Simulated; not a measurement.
## Electronic structure of C6H18FHfN3 in real space

Input file:

```
crystal:
  periodic: [false, false, false]
  atoms:
    - {symbol: C, position_ang: [0.328182, 1.010503, 2.593490]}
    - {symbol: N, position_ang: [0.233933, 1.436018, 1.221058]}
    - {symbol: C, position_ang: [0.729075, 2.779458, 1.025443]}
    - {symbol: Hf, position_ang: [-0.535428, 0.490761, -0.411940]}
    - {symbol: F, position_ang: [-1.783413, 1.633235, -1.372163]}
    - {symbol: N, position_ang: [-1.438452, -1.215979, 0.238936]}
    - {symbol: C, position_ang: [-1.048526, -2.594982, 0.097733]}
    - {symbol: C, position_ang: [-2.708586, -1.068586, 0.912215]}
    - {symbol: N, position_ang: [1.030763, -0.059571, -1.593521]}
    - {symbol: C, position_ang: [2.450309, 0.003777, -1.360416]}
    - {symbol: C, position_ang: [0.710428, -0.552120, -2.913810]}
    - {symbol: H, position_ang: [1.370578, 1.007536, 2.946106]}
    - {symbol: H, position_ang: [-0.065458, -0.001657, 2.708527]}
    - {symbol: H, position_ang: [-0.237430, 1.672832, 3.266370]}
    - {symbol: H, position_ang: [0.632722, 3.089059, -0.023253]}
    - {symbol: H, position_ang: [0.177588, 3.514985, 1.629103]}
    - {symbol: H, position_ang: [1.793636, 2.865327, 1.289396]}
    - {symbol: H, position_ang: [-0.093046, -2.671164, -0.425690]}
    - {symbol: H, position_ang: [-1.793015, -3.174082, -0.469535]}
    - {symbol: H, position_ang: [-0.935697, -3.086325, 1.075900]}
    - {symbol: H, position_ang: [-2.994184, -0.011870, 0.993711]}
    - {symbol: H, position_ang: [-3.521632, -1.580367, 0.376837]}
    - {symbol: H, position_ang: [-2.678693, -1.473316, 1.934792]}
    - {symbol: H, position_ang: [2.955229, 0.655959, -2.089183]}
    - {symbol: H, position_ang: [2.918431, -0.989071, -1.438380]}
    - {symbol: H, position_ang: [2.657346, 0.392347, -0.360988]}
    - {symbol: H, position_ang: [1.139364, 0.079347, -3.705538]}
    - {symbol: H, position_ang: [1.080958, -1.576283, -3.069278]}
    - {symbol: H, position_ang: [-0.374972, -0.575771, -3.075930]}
basis:
  gaussian: {orbitals: def2-TZVPP}
hamiltonian: {xc: pbe0, dispersion: d4}
output: {orbitals: {seedname: orbitals}}
```

Launched as:

```sh
dft run in.yaml --threads 11 --pin off --events-out ev --progress --plain --max-ram 166912MiB --backend cuda --devices 0, --max-vram 75GiB
```

Geometry: PBE0-D4/def2-TZVP; core potentials replace the inner electrons of Hf.

Computed with an electronic-structure code, RKS PBE0-D4/def2-TZVPP.

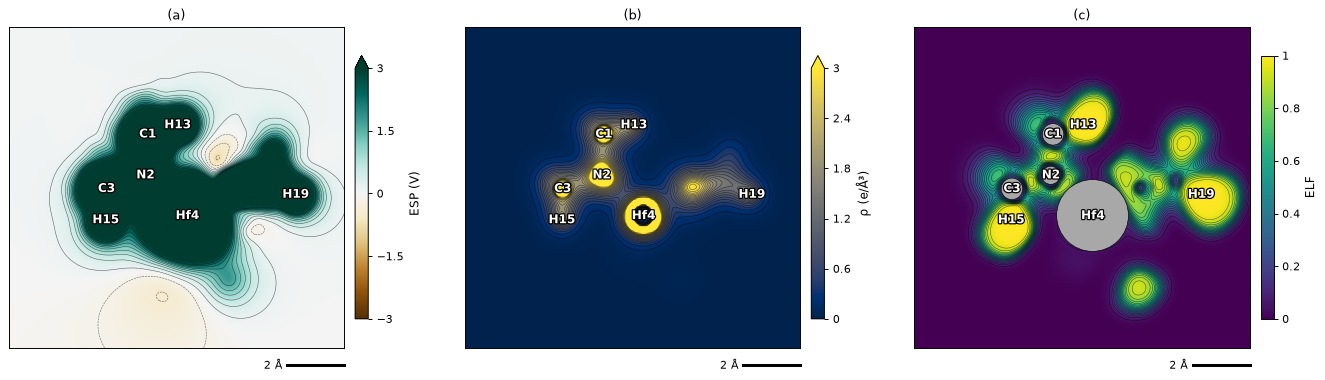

Figure 1. (a) electrostatic potential; (b) electron density; (c) electron localisation function on the plane of atoms C1, N2 and C3. Grey discs cover the atomic cores in the ELF map.

What does the map show?

Answer. Atoms in the plane: C, N, Hf and H. C–N (1.44 Å): ρ is about 2 e/Å³ halfway; the ELF peaks at about 0.95 between the atoms; localised, covalent bonding. Hf–N (2.04 Å): ρ is about 0.82 e/Å³ halfway; the ELF peaks at about 0.90 in the valence shell of N, 0.6 Å from its nucleus, and is about 0.30 at the midpoint. C–Hf (2.98 Å): ρ at the midpoint is about 0.44 e/Å³; the ELF is about 0.45 at the midpoint. C–H (1.09 Å): ρ at the midpoint is about 2 e/Å³; the ELF climbs to about 1 towards the hydrogen, as it does in any bond to H; a covalent bond by its length. In this plane, outside the dense part of the molecule, the potential is most negative (−0.7 V) near N2 and N6, which lies off the plane.

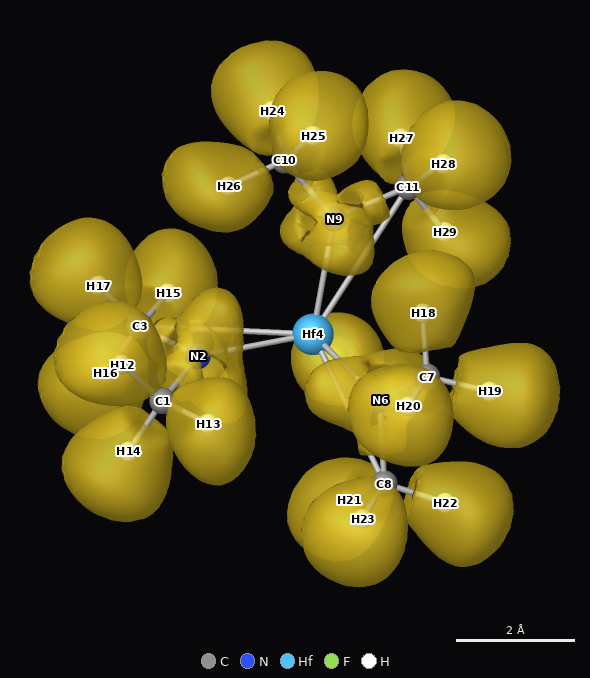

Figure 2. Isosurface of the electron localisation function at 0.75 (yellow), seen at a tilt. Core shells and regions of very low density are left out.

Where are the electrons localised?

Answer. The ELF exceeds this value in 18 regions around hydrogen nuclei, three regions on N in which the atom's valence shell and bonds are merged and one region wrapped around F (its valence shell). Profiles from the grid: Hf–F (1.95 Å): the ELF peaks at about 0.85 in the valence shell of F, 0.5 Å from its nucleus, and drops to about 0.20 between the two atoms.

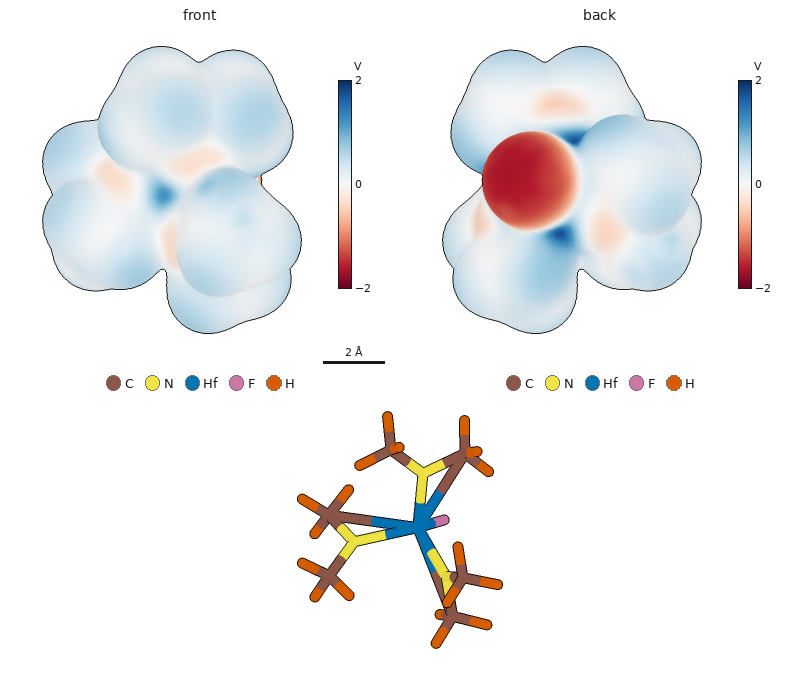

Figure 3. The molecular electrostatic potential painted on the density surface at 0.002 e/bohr³, seen from the front and from behind; red is negative and blue positive. The bare structure is drawn below in the same view.

Where is the surface potential most negative and most positive?

Answer. The most negative region (about −1.6 V) lies over F5, the most positive (about +1.4 V) over Hf4.

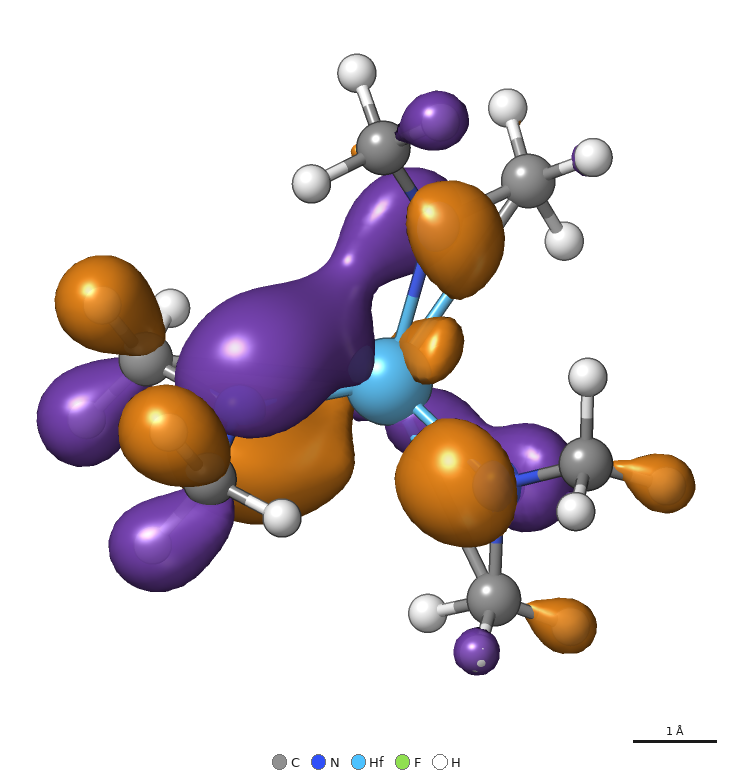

Figure 4. The HOMO−1 at ±0.1 Å⁻³ᐟ² (orange and purple are the two phases), seen across its widest extent.

What is the character of this orbital?

Answer. By Hirshfeld shares it lies mainly on N2 (about 35 %), Hf4 (about 15 %), N6 (about 10 %) and N9 (about 10 %). It is one of a degenerate set, so its orientation is arbitrary. Its energy is −6.36 eV.

Run time: the PBE0-D4/def2-TZVPP single point behind this (29 atoms in its input) needed 2.3 s (wall time) on one NVIDIA H100 GPU, with 11 threads of AMD EPYC 7R13. The host was shared, so the time is rough. The program was a development build.
